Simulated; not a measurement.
# Grüneisen parameters and expansion of WC (Qusongite, P-6m2)

Wanted: mode Grüneisen parameters of WC (Qusongite) and a free-energy fit over volumes.

Main program and level: unnamed code; DFT LDA, scalar-relativistic, plane waves, PAW; PAW set soft_1.

## 1. Set-up

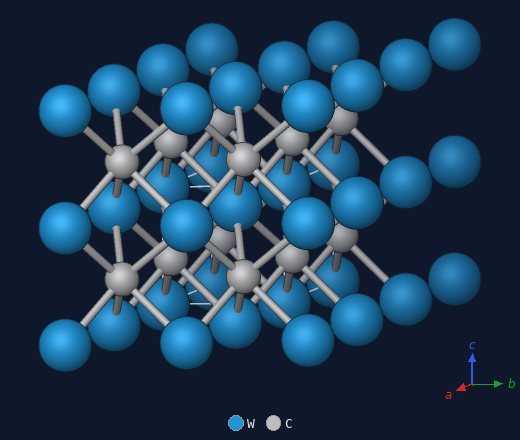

Start, viewed slightly off an axis; tungsten blue, carbon light grey. 3×2×2 cells are drawn. Bonds to atoms that aren't drawn are left out. Some periodic images of atoms are drawn too.

## 2. A first coarse run

A cheap single point shows whether the cell is a metal or an insulator and how far it is from rest; that sets the k-mesh and the occupations of what follows.

Input file input.yaml:

```yaml
crystal:
  lattice:
    - [2.9065, 0.0, 0.0]
    - [-1.45325, 2.5171028361, 0.0]
    - [0.0, 0.0, 2.8366]
  atoms:
    - { symbol: W, position: [0.0, 0.0, 0.0] }
    - { symbol: C, position: [0.6666666667, 0.3333333333, 0.5] }
kpoints:
  mp_grid: { grid: [9, 9, 6] }
hamiltonian:
  xc: lda
  pseudopotentials: { kind: paw, paw: { folder: soft_1 }, xc_functional: pbe }
scf:
  occupations: { method: gaussian, width: 0.1 }
  lower_state_search: "off"
output:
  forces: true
  stress: true
  eigenvalues: true
```

Run with:

```bash
$ dft run input.yaml --threads 18 --pin off --max-ram 92160MiB --backend cuda --events-out ev --progress --plain --runs-dir out --max-vram 78GiB
```

Numbers of over 12 decimals in the logs are rounded to 6 here.

Log:

```text
Engine: dft, aarch64-unknown-linux-gnu
Pseudopotentials: kind: paw
Pseudopotential: W, paw, valence charge 14, recommended cutoff 420 eV (normal), soft_1/W.paw
Pseudopotential: C, paw, valence charge 4, recommended cutoff 420 eV (normal), soft_1/C.paw
Functional definition: SPW92
  exchange = slater_x
  correlation = pw_c
device memory: the entry about to start is reckoned to put 1.0 GiB on a device that reports 121.7 GiB free (of which the cap on the GPU budget leaves the run 78.0 GiB)
GPU FFT provider: cuFFT
GPU libraries: cuBLAS 13.8.1, cuFFT 12.4.0, cuSOLVER 12.3.2
GPU matrix products: emulated (plane waves: as basis.precision tells), large ones in fixed point in workspaces of 1.00 GiB
Crystal: 2 atoms, lattice volume = 20.752 Å³
Basis set: ecut = 420 eV, 405 PW (Γ)
Bands: 13, of which v1, the nominal top of the filled ones, is band 9 counted from 1 (8 counted from 0)
Symmetry: 12 space group operations
Space group: P-6m2 (ITA 187), of the structure as read, at distance tolerance 2.7e-5 Å
k-points: 48 of 486 (time reversal used)
Non-local potential: W, projectors of the file, l = 0: 3, l = 1: 2, l = 2: 2, l = 3: 1
Non-local potential: C, projectors of the file, l = 0: 2, l = 1: 2, l = 2: 1
PAW form: soft (Blöchl's): semilocal exchange-correlation on the pseudo side does not see the compensation charge
PAW frozen core: W, regenerated for the run's functional, and the local potential with it (the file was generated under x = pbe(κ = 0.804, μ = 0.219515), c = pbe(β = 0.066725))
PAW frozen core: C, regenerated for the run's functional, and the local potential with it (the file was generated under x = pbe(κ = 0.804, μ = 0.219515), c = pbe(β = 0.066725))
PAW one-centre angular grid: W, 590 points (default); XC on 64 Gauss nodes
PAW one-centre angular grid: C, 110 points (default); XC on 64 Gauss nodes
Initial density: superposition of atomic densities (chi_scale 0.1, normalization cell, long waves kept (reshape's long-wave potential 0.00 eV rms))
Initial wavefunctions: pseudopotential atomic-orbital guess
GPU buffer pool allocated for 8000 grid points (all kernels)
GPU transforms: local potential and band sums: pruned to the plane-wave sphere, on 20×20×20
Functional: x = slater, c = lda
SCF iter   1: F=—  HF=-10375.397927 eV  |F-HF|=—  |Δ(HF+E_count)|=         —  Δρ=1.32e-1  dr2=4.89e0  ethr=3.10e-3  ⟨swp⟩=5.0  Hψ=2973  notcnv=0
preconditioner: auto → none  [metal: Δε(μ)=0.072 eV  Ē_g=10.710 eV  σ=0.100 eV  W_gap=0.35  n_scr=8 (ndim 8)  ℏωp=25.8 eV  f_vac=0.000  D(μ)=0.18/eV (n_scr^D=0)  sad-step TF]
SCF iter   2: F=—  HF=-10374.780249 eV  |F-HF|=—  |Δ(HF+E_count)|=   6.18e-1  Δρ=9.24e-2  dr2=2.46e0  ethr=3.10e-3  ⟨swp⟩=2.0  Hψ=1196  notcnv=0
SCF iter   3: F=—  HF=-10374.157450 eV  |F-HF|=—  |Δ(HF+E_count)|=   6.23e-1  Δρ=6.40e-3  dr2=5.94e-3  ethr=3.10e-3  ⟨swp⟩=2.3  Hψ=1070  notcnv=0
SCF iter   4: F=—  HF=-10374.158099 eV  |F-HF|=—  |Δ(HF+E_count)|=   6.49e-4  Δρ=1.18e-3  dr2=1.25e-4  ethr=3.30e-5  ⟨swp⟩=2.0  Hψ=1379  notcnv=0
SCF iter   5: F=—  HF=-10374.158176 eV  |F-HF|=—  |Δ(HF+E_count)|=   7.70e-5  Δρ=2.33e-4  dr2=1.03e-5  ethr=6.96e-7  ⟨swp⟩=2.1  Hψ=859  notcnv=0
SCF iter   6: F=—  HF=-10374.158129 eV  |F-HF|=—  |Δ(HF+E_count)|=   4.66e-5  Δρ=2.37e-5  dr2=9.75e-8  ethr=5.56e-10  ⟨swp⟩=4.5  Hψ=3355  notcnv=0
SCF iter   7: F=-10374.158129 eV  HF=-10374.158129 eV  |F-HF|=1.37e-9  |Δ(HF+E_count)|=   3.31e-8  Δρ=4.40e-6  dr2=2.47e-9  ethr=5.41e-10  ⟨swp⟩=2.2  Hψ=2219  notcnv=0
SCF 1 converged in 7 iterations: F = -10374.158129 eV  dr2 = 2.47e-9
  greatest PAW one-centre occupation: 0.999 electrons in one spin orbital (limit 2), on the W atom at site 0 (counted from 0), in its partial waves of l = 0
SCF converged after 7 iterations
Free energy (F): -10374.158129 eV
Harris-Foulkes:  -10374.158129 eV  (|F-HF|=1.37e-9)
Internal energy: -10374.154339 eV  (E = F + TS)
E sigma→0 (E₀):  -10374.156234 eV
Entropy (-TS):   -0.003791 eV (-1.895 meV/atom)
Fermi energy:    20.130734 eV
--- Per-component energies (eV) ---
  E_band       = -66.292304
  E_kinetic    = 509.715931
  E_local      = -609.336529  (includes V_loc(G=0)·N_el)
  E_nonlocal   = 3.884977
  E_hartree    = 247.784929
  E_xc         = -313.748539
  E_vxc        = -290.787160  (∫ρ·V_xc dr)
  E_paw        = -8416.541709  (= ΣΔE_a)
  E_vpaw       = -175.339604  (= ΣTr[D̂ρ^β])
  E_aug_tail   = 0.000164  (compensation charges beyond the density's cutoff)
  E_ewald      = -1796.259643
  E_core_change = 0.346082  (= ΣΔE_core)
  E_smearing   = -0.003791  (= −TS)
  E_closure    = 0.000000  (closes the sum)
  Σ components = -10374.158129   (vs F -10374.158129, Δ=0.00e0)
--- Forces (eV/Å), atoms counted from 1 ---
  atom   1  W     -0.00000000     0.00000000     0.00000000
  atom   2  C      0.00000000    -0.00000000     0.00000000
  max |Σ_I F_I| component: 2.17e-16 eV/Å
--- Stress (GPa, compression-positive) ---
       -8.292706       0.000000      -0.000000
        0.000000      -8.292706      -0.000000
       -0.000000      -0.000000     -12.111644
  P = ⅓ Tr σ = -9.5657 GPa (-95.657 kbar)
--- Band table (eV; the first three rows and the last of 48) ---
  k-point 0: bands = [... 5 lower, 15.7903, 16.7675, 16.7675, 20.2067, 23.2879, 23.2879, 25.6920, 25.6920]
  k-point 1: bands = [... 5 lower, 15.3374, 17.0647, 17.0647, 20.3579, 21.6820, 21.6820, 26.2835, 26.2835]
  k-point 2: bands = [... 5 lower, 13.4125, 17.7447, 17.7447, 19.9848, 19.9848, 22.1592, 25.4156, 25.4156]
  k-point 47: bands = [... 5 lower, 12.8921, 14.7435, 18.5377, 19.4726, 24.4840, 26.5245, 27.6694, 29.1704]
```

It took 0.81 s on 1 × NVIDIA GB200 with 18 threads of Arm Neoverse V2, shared host; peak memory 1 GiB.

The column dr2 measures how far the density is from self-consistency, as an energy; F and HF (Harris–Foulkes) agree once it is small.

Numbers from this step:

```
pressure          : -9.566 GPa
volume per atom   : 10.38 Å³/atom
gap on the k-mesh : 0 eV
```

The start is under -9.6 GPa at this level and looks like a metal on this mesh.

## 3. A loose first relaxation

The start is far from rest, so a relaxation with loose thresholds first brings it near the minimum.

input.yaml, as its differences from that of step 2:

```diff
@@ -9,3 +9,3 @@
 kpoints:
-  mp_grid: { grid: [9, 9, 6] }
+  mp_grid: { grid: [9, 9, 8] }
 hamiltonian:
@@ -20 +20,6 @@
   eigenvalues: true
+relax:
+  adjacent_minimum: "off"
+  f_tol: 0.05
+  max_steps: 80
+  cell: { stress_tol: 0.5 }
```

Log:

```text
[...]
Crystal: 2 atoms, lattice volume = 20.752 Å³
Basis set: ecut = 420 eV, 405 PW (Γ)
Bands: 13, of which v1, the nominal top of the filled ones, is band 9 counted from 1 (8 counted from 0)
Symmetry: 12 space group operations
[...]
k-points: 60 of 648 (time reversal used)
[...]
SCF iter   1: F=—  HF=-10375.398686 eV  |F-HF|=—  |Δ(HF+E_count)|=         —  Δρ=1.32e-1  dr2=4.87e0  ethr=3.10e-3  ⟨swp⟩=5.0  Hψ=3756  notcnv=0
[...]
SCF iter   2: F=—  HF=-10374.327595 eV  |F-HF|=—  |Δ(HF+E_count)|=    1.07e0  Δρ=5.01e-2  dr2=6.75e-1  ethr=3.10e-3  ⟨swp⟩=2.6  Hψ=1743  notcnv=0
[...]
SCF iter   7: F=-10374.165773 eV  HF=-10374.165773 eV  |F-HF|=4.39e-9  |Δ(HF+E_count)|=   2.76e-8  Δρ=5.11e-6  dr2=5.66e-9  ethr=5.56e-10  ⟨swp⟩=4.0  Hψ=2885  notcnv=0
SCF 1 converged in 7 iterations: F = -10374.165773 eV  dr2 = 5.66e-9
[...]
relax step   1: F+E_penalty+E_count = -10374.16577312 eV  Δ(F+E_penalty+E_count) = +0.000e0 eV  max|allowed force component| = 7.401e-17 eV/Å  Δτ_max = 0.0000 Å  P = -9.667 GPa  Ω = 20.752 Å³  (7 SCF iters, dr2 threshold 1.00e-7 eV, accepted)
[...]
Crystal: 2 atoms, lattice volume = 19.999 Å³
[...]
iter 1 solved again at ethr=8.88e-5 eV; its pass at ethr=3.10e-3 eV (dr2=1.60e-2 eV) is discarded
[...]
SCF iter   2: F=—  HF=-10374.177762 eV  |F-HF|=—  |Δ(HF+E_count)|=   3.45e-3  Δρ=3.13e-3  dr2=2.42e-3  ethr=8.88e-5  ⟨swp⟩=1.8  Hψ=932  notcnv=0
[...]
SCF iter   6: F=-10374.177153 eV  HF=-10374.177153 eV  |F-HF|=7.28e-12  |Δ(HF+E_count)|=  2.07e-10  Δρ=1.48e-6  dr2=9.25e-11  ethr=1.57e-11  ⟨swp⟩=1.4  Hψ=2188  notcnv=0
SCF 2 converged in 6 iterations: F = -10374.177153 eV  dr2 = 9.25e-11
relax step   2: F+E_penalty+E_count = -10374.17715282 eV  Δ(F+E_penalty+E_count) = -1.138e-2 eV  max|allowed force component| = 7.401e-17 eV/Å  Δτ_max = 0.0000 Å  P = +5.684 GPa  Ω = 19.999 Å³  energy of the carried Pulay correction = +1.167e-3 eV  (6 SCF iters, dr2 threshold 2.00e-7 eV, accepted)
[...]
Crystal: 2 atoms, lattice volume = 20.280 Å³
[...]
SCF iter   6: F=-10374.181165 eV  HF=-10374.181165 eV  |F-HF|=1.09e-11  |Δ(HF+E_count)|=  1.07e-10  Δρ=2.23e-7  dr2=1.01e-11  ethr=1.20e-12  ⟨swp⟩=1.0  Hψ=2135  notcnv=0
SCF 3 converged in 6 iterations: F = -10374.181165 eV  dr2 = 1.01e-11
relax step   3: F+E_penalty+E_count = -10374.18116494 eV  Δ(F+E_penalty+E_count) = -4.012e-3 eV  max|allowed force component| = 3.701e-16 eV/Å  Δτ_max = 0.0000 Å  P = -0.107 GPa  Ω = 20.280 Å³  energy of the carried Pulay correction = +7.321e-4 eV  (6 SCF iters, dr2 threshold 2.00e-7 eV, accepted)
[...]
relax step   4: F+E_penalty+E_count = -10374.18165195 eV  Δ(F+E_penalty+E_count) = -4.870e-4 eV  max|allowed force component| = 1.203e-16 eV/Å  Δτ_max = 0.0000 Å  P = -0.216 GPa  Ω = 20.276 Å³  energy of the carried Pulay correction = +7.349e-4 eV  (6 SCF iters, dr2 threshold 2.00e-7 eV, accepted)
[...]
relax step   5: F+E_penalty+E_count = -10374.18168855 eV  Δ(F+E_penalty+E_count) = -3.660e-5 eV  max|allowed force component| = 3.701e-17 eV/Å  Δτ_max = 0.0000 Å  P = -0.003 GPa  Ω = 20.267 Å³  energy of the carried Pulay correction = +7.491e-4 eV  (6 SCF iters, dr2 threshold 2.00e-7 eV, accepted)
[...]
SCF iter   1: F=—  HF=-10374.180993 eV  |F-HF|=—  |Δ(HF+E_count)|=         —  Δρ=8.04e-5  dr2=1.89e-7  ethr=1.68e-8  ⟨swp⟩=3.6  Hψ=6156  notcnv=0
[...]
SCF iter   2: F=—  HF=-10374.180993 eV  |F-HF|=—  |Δ(HF+E_count)|=   5.85e-8  Δρ=3.92e-5  dr2=3.64e-8  ethr=1.05e-9  ⟨swp⟩=2.0  Hψ=1024  notcnv=0
[...]
SCF iter   3: F=-10374.180993 eV  HF=-10374.180993 eV  |F-HF|=2.16e-10  |Δ(HF+E_count)|=   2.93e-8  Δρ=2.95e-6  dr2=2.29e-10  ethr=2.02e-10  ⟨swp⟩=2.1  Hψ=1284  notcnv=0
[...]
SCF iter   7: F=-10374.180993 eV  HF=-10374.180993 eV  |F-HF|=0.00e0  |Δ(HF+E_count)|=  1.82e-12  Δρ=6.74e-10  dr2=7.06e-17  ethr=1.00e-12  ⟨swp⟩=1.0  Hψ=1800  notcnv=0
SCF 6 converged in 7 iterations: F = -10374.180993 eV  dr2 = 7.06e-17
relax step   6: F+E_penalty+E_count = -10374.18099310 eV  Δ(F+E_penalty+E_count) = +6.954e-4 eV  max|allowed force component| = 3.238e-17 eV/Å  Δτ_max = 0.0000 Å  P = -0.044 GPa  Ω = 20.267 Å³  stress off target by 4.58e-2 GPa  SCF on the basis re-selected at this cell (its energy is not comparable with the rows above)  (7 SCF iters)
basis re-selected at this cell: Δ(F+E_penalty+E_count) = +6.954e-4 eV, ΔP = -0.040 GPa vs the last step (what re-selecting the basis moved, of the pressure what is left beyond the Pulay correction that the steps carried, after the strain that the cell walked since its last selection, with what the two solves' SCF thresholds leave and, on support functions, any second-order correction that the steps lacked; it is no m [...]
SCF converged after 7 iterations
Free energy (F): -10374.180993 eV
[...]
Internal energy: -10374.178960 eV  (E = F + TS)
E sigma→0 (E₀):  -10374.179976 eV
Entropy (-TS):   -0.002033 eV (-1.017 meV/atom)
Fermi energy:    20.667942 eV
[...]
--- Stress (GPa, compression-positive) ---
       -0.042639       0.000000       0.000000
        0.000000      -0.042639       0.000000
        0.000000       0.000000      -0.045801
  P = ⅓ Tr σ = -0.0437 GPa (-0.437 kbar)
--- Band table (eV; the first three rows and the last of 60) ---
  k-point 0: bands = [... 5 lower, 16.2195, 17.2162, 17.2162, 20.7905, 23.9685, 23.9685, 26.3935, 26.3935]
  k-point 1: bands = [... 5 lower, 16.0259, 17.3919, 17.3919, 20.7992, 22.8393, 22.8393, 26.9393, 26.9393]
  k-point 2: bands = [... 5 lower, 15.0093, 17.8580, 17.8580, 21.2759, 21.2759, 21.6393, 26.7190, 26.7190]
  k-point 59: bands = [... 5 lower, 13.2416, 15.2082, 19.1189, 20.0282, 25.1967, 27.3420, 28.4793, 30.0435]
--- Relaxed structure (5 steps of the walk, 5 accepted, 1 SCFs on fresh bases) ---
  F+E_penalty+E_count = -10374.18099310 eV   max|allowed force component| = 3.238e-17 eV/Å   (the final SCF, on the basis selected at the relaxed cell)
  cell:  # Å, volume = 20.2668 Å³
    - [2.885386, -2.344094414571646e-18, 0]
    - [-1.442693, 2.498818, 0]
    - [0, 0, 2.810914]
  atoms:
    - { symbol: W, position: [-3.700743415524895e-17, 0, 0.0] }
    - { symbol: C, position: [0.666667, 0.333333, 0.5] }
```

It took 2.9 s on 1 × NVIDIA GB200 with 18 threads; peak memory 1 GiB; 7.6 s of CPU time.

The steps of the relaxation:

```csv
step,energy less that of the first step (eV),largest force component (eV/Å),pressure (GPa),volume (Å³)
1,0.0000,0.0000,-9.67,20.75
2,-0.0114,0.0000,5.68,20.00
3,-0.0154,0.0000,-0.11,20.28
4,-0.0159,0.0000,-0.22,20.28
5,-0.0159,0.0000,0.00,20.27
6*,-0.0152,0.0000,-0.04,20.27
```

Relaxation steps marked * repeat the geometry before them on a plane-wave basis chosen anew for their cell, so energy and pressure can jump there.

Forces are held to the 12 operations that the run works with; a distortion that breaks them can't arise in this run.

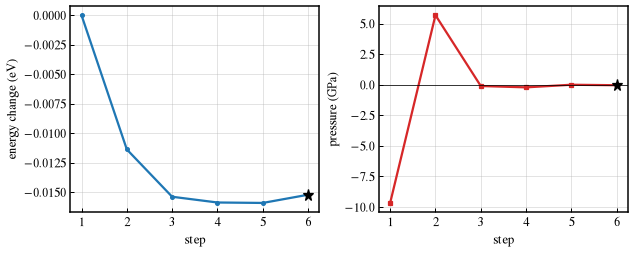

Energy and pressure along the relaxation. Stars mark steps on a basis chosen anew.

| conventional cell, symmetrised | before | after | change |
| --- | --- | --- | --- |
| a (Å) | 2.907 | 2.885 | -0.7 % |
| b (Å) | 2.907 | 2.885 | -0.7 % |
| c (Å) | 2.837 | 2.811 | -0.9 % |
| volume (Å³/atom) | 10.38 | 10.13 | -2.3 % |

Final coordinates:

```xyz
2
Lattice="2.8854 0.0000 0.0000 -1.4427 2.4988 0.0000 0.0000 0.0000 2.8109" Properties=species:S:1:pos:R:3 pbc="T T T"
W     0.0000    0.0000    0.0000
C     1.4427    0.8329    1.4055
```

Numbers from this step:

```
pressure        : -0.04369 GPa
volume per atom : 10.13 Å³/atom
```

The relaxation ends with a pressure of -0.04 GPa.

## 4. Relaxation

Phonons are second derivatives about a minimum, so cell and atoms are relaxed first, inside the symmetry of the start.

input.yaml, the sections that differ from step 3:

```yaml
crystal:
  lattice:
    - [2.8853862745, 0.0, 0.0]
    - [-1.4426931373, 2.4988178135, 0.0]
    - [0.0, 0.0, 2.8109142861]
  atoms:
    - { symbol: W, position: [0.0, 0.0, 0.0] }
    - { symbol: C, position: [0.6666666667, 0.3333333333, 0.5] }
kpoints:
  mp_grid: { grid: [18, 18, 14] }
relax:
  adjacent_minimum: "off"
  f_tol: 0.005
  max_steps: 80
  cell: { stress_tol: 0.05 }
# hamiltonian, scf, output: as in step 3
```

Log:

```text
[...]
Crystal: 2 atoms, lattice volume = 20.267 Å³
Basis set: ecut = 420 eV, 405 PW (Γ)
Bands: 13, of which v1, the nominal top of the filled ones, is band 9 counted from 1 (8 counted from 0)
Symmetry: 12 space group operations
[...]
k-points: 296 of 4536 (time reversal used)
[...]
k-point 295: bands = [... 5 lower, 13.2548, 15.2170, 19.1342, 20.0204, 25.2016, 27.3605, 28.4842, 30.0390]
--- Relaxed structure (3 steps of the walk, 2 accepted, 1 SCFs on fresh bases) ---
[...]
cell:  # Å, volume = 20.2602 Å³
    - [2.883910, 2.8852773806492642e-11, 0.0]
    - [-1.441955, 2.497539, 0.0]
    - [0.0, 0.0, 2.812873]
  atoms:
    - { symbol: W, position: [-3.700743415524894e-17, 0, 0.0] }
    - { symbol: C, position: [0.666667, 0.333333, 0.500000] }
[key lines of the parts left out:]
SCF converged after 7 iterations
Free energy (F): -10374.181275 eV
Fermi energy:    20.689372 eV
P = ⅓ Tr σ = -0.0013 GPa (-0.013 kbar)
```

Elapsed: 3.6 s, on 1 × NVIDIA GB200 with 18 threads; peak memory 1.1 GiB; 19 s of CPU time.

Little changed from the start: no atom moved by 0.005 Å and no cell edge by 0.1 %.

This step gave:

| Item | Value |
| --- | --- |
| pressure | -0.001267 GPa |

## 5. Tight relaxation

The thresholds are tightened for a last relaxation ahead of the phonons, and where mesh or smearing change with them the cell follows.

input.yaml, the sections that differ from step 4:

```yaml
crystal:
  lattice:
    - [2.8839095833, 0.0, 0.0]
    - [-1.4419547917, 2.4975389613, 0.0]
    - [0.0, 0.0, 2.8128730691]
  atoms:
    - { symbol: W, position: [0.0, 0.0, 0.0] }
    - { symbol: C, position: [0.6666666667, 0.3333333333, 0.5] }
kpoints:
  mp_grid: { grid: [18, 18, 16] }
scf:
  occupations: { method: methfessel_paxton, width: 0.2 }
  lower_state_search: "off"
relax:
  adjacent_minimum: "off"
  f_tol: 0.001
  max_steps: 60
  cell: { stress_tol: 0.01 }
# hamiltonian, output: as in step 4
```

Log:

```text
[...]
Crystal: 2 atoms, lattice volume = 20.260 Å³
Basis set: ecut = 420 eV, 405 PW (Γ)
Bands: 13, of which v1, the nominal top of the filled ones, is band 9 counted from 1 (8 counted from 0)
Symmetry: 12 space group operations
[...]
k-points: 333 of 5184 (time reversal used)
[...]
k-point 332: bands = [... 5 lower, 13.2549, 15.2171, 19.1347, 20.0201, 25.2015, 27.3605, 28.4841, 30.0393]
--- Relaxed structure (3 steps of the walk, 2 accepted, 1 SCFs on fresh bases) ---
[...]
cell:  # Å, volume = 20.2602 Å³
    - [2.883931, 2.8867789045622012e-11, 0.0]
    - [-1.441966, 2.497558, 0.0]
    - [0.0, 0.0, 2.812825]
  atoms:
    - { symbol: W, position: [-3.700743415524895e-17, 0, 0.0] }
    - { symbol: C, position: [0.666667, 0.333333, 0.5] }
[key lines of the parts left out:]
SCF converged after 3 iterations
Free energy (F): -10374.179924 eV
Fermi energy:    20.680733 eV
P = ⅓ Tr σ = 0.0008 GPa (0.008 kbar)
```

Wall time 4 s (1 × NVIDIA GB200 with 18 threads); peak memory 1 GiB; 22 s of CPU time.

Little changed from the start: no atom moved by 0.005 Å and no cell edge by 0.1 %.

Numbers from this step:

| Item | Value |
| --- | --- |
| pressure | 7.91e-4 GPa |

The residual pressure is 7.9e-4 GPa, small enough for phonons.

(Continued in part 2 of 4.)

[Logs are printed without paths, hosts, clocks, repeated set-up lines and the standing remarks that a program may print on its own settings, such as how far it seeks lower states.]

[Hosts, paths, dates, database ids (printed as entryN), source tags and the programs' standing remarks are cut or masked in the printed files.]

[A step with changed settings may run another functional than the one named; its input shows which.]

[Of the runs on displaced cells, only some may be shown.]
